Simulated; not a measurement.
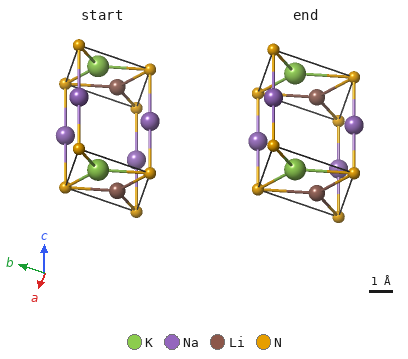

The structure of solid KNaLiN (a generated structure, set up in P-6m2) (coarse preliminary run) before (left) and after (right) a relaxation, at one scale.

The picture is a ball-and-stick view of the cell of the calculation, seen from a free direction.

Theory: DFT PBEsol, scalar-relativistic, plane waves, PAW. Settings: plane-wave cutoff 420 eV; k-point mesh 6 × 6 × 4; occupations gaussian; smearing width 0.1 eV; no spin polarisation; cell and atoms relaxed; force threshold 0.05 eV/Å; at most 80 steps.

Describe what moved and what it gained.

Answer. The energy falls by 0.840 eV per cell of the calculation in 4 accepted moves (6 points after the start). All forces vanish by symmetry, so only the cell relaxes. The pressure goes from 9.33 to 0.09 GPa. At 2 points the geometry stayed and the basis and grid were re-selected for the new cell (energy shift of 43.4 meV per cell of the calculation at most each time). The atoms keep their places relative to the cell (all moves are under 0.005 Å). The volume changes by +19.2 %, with a = b 4.036 → 4.578 Å (+13.5 %), c 5.086 → 4.708 Å (−7.4 %). Near-neighbour distances that change, for instance: K–Li 2.330 → 2.643 Å, K–N 2.330 → 2.643 Å, Li–N 2.330 → 2.643 Å, N–Na 2.543 → 2.354 Å. The space group stays P-6m2 (No. 187). The run took of the order of 30 core-seconds on a shared host.
